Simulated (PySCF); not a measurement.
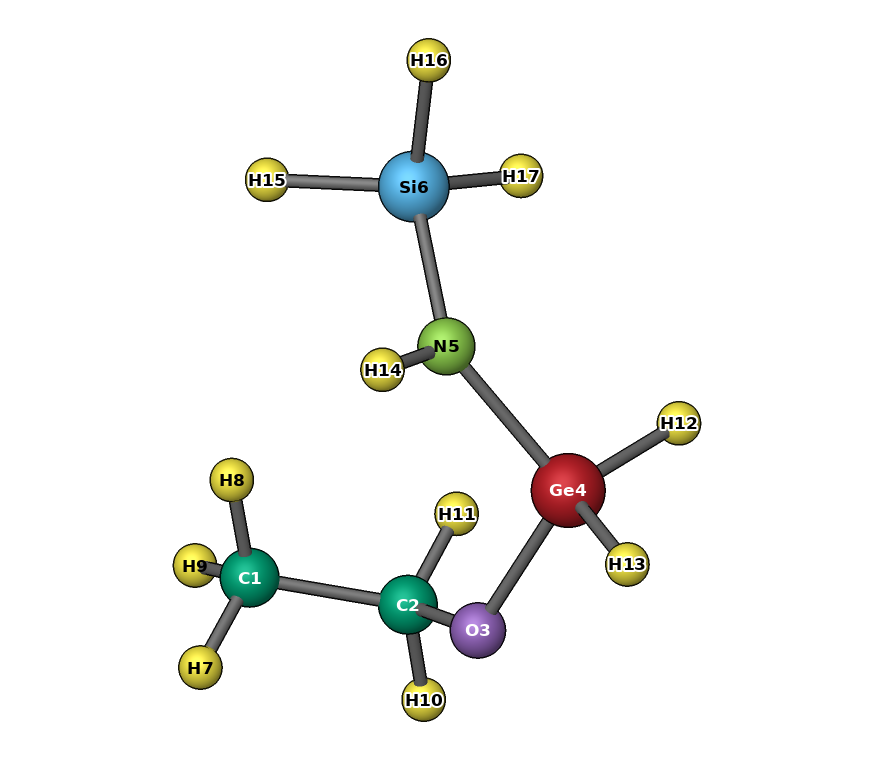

The questions are on Mulliken charges. The computed structure is the end point of a PBE0-D3(BJ)/def2-SVP optimisation. No frequency run is at hand to confirm it as a minimum. Level of theory: PBE0/pcSseg-1 in dichloromethane (IEF-PCM) (PySCF 2.14.0).

**Which atom carries the highest charge (most positive or least negative)?**

Ge4 (0.83 e).

**And the lowest?**

N5 (−0.91 e).

List the Mulliken charges.

```tsv
atom	value (e)
C1	−0.32
C2	0.03
O3	−0.74
Ge4	0.83
N5	−0.91
Si6	0.64
H7	0.12
H8	0.12
H9	0.12
H10	0.12
H11	0.10
H12	−0.01
H13	0.00
H14	0.24
H15	−0.12
H16	−0.11
H17	−0.11
```

Mulliken values depend strongly on the basis set and can even reverse the polarity of a bond.

The PBE0/pcSseg-1 NMR shielding run behind this (17 atoms in its input) took 45 s of wall time on one thread of AMD EPYC 7R43, with a peak memory of 1 GiB. The host was shared with other jobs.
